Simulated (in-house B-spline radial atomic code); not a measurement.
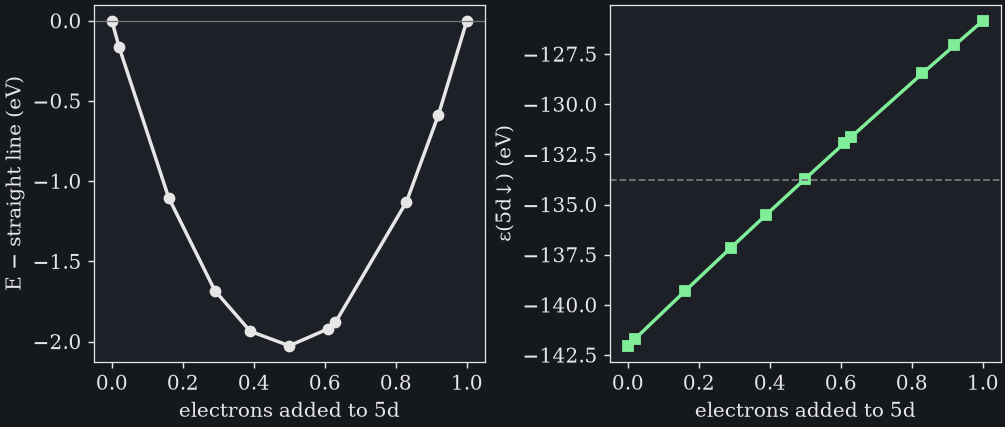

Theory: scalar-relativistic (spin-free one-electron X2C) TPSS, spin-polarised, spherical fractional occupations, Fermi nucleus, basis-set limit (computed with an in-house B-spline radial code). The occupation of the 5d shell is varied from Cm²⁺ ([Xe] 4f14 5d9 5f7 6s2 6p6 7s2 (high spin)) to Cm⁺ ([Rn] 5f7 7s2 (high spin)), with spherical fractional occupations. The plot shows the total energy less the straight line between the end points, and the eigenvalue of 5d↓ (the dashed line is minus the energy to take the whole electron out).

Q: Describe the curve.

A: The curve is convex (below the straight line), with the largest deviation among the points computed, −2.03 eV, at 0.5. The end points differ by 133.8 eV, the energy to take the electron out. The eigenvalue, which is the slope of the energy (Janak's theorem), moves from −142.0 eV at 0 to −125.8 eV at 1; for a straight line it would stay constant, and a parabola would sag by an eighth of this change, scaled to a whole electron, 2.02 eV. Convexity is the mark of the delocalisation error, which puts fractional charges too low; for p, d and f shells the spherical spreading of the fraction adds to it. The shell lies under occupied ones, so the straight line is a guide here rather than an exact condition.

Time and hardware: 11 timed runs behind this took 0.48 to 0.74 s of wall time each (median 0.48 s), on one thread (processor not recorded).
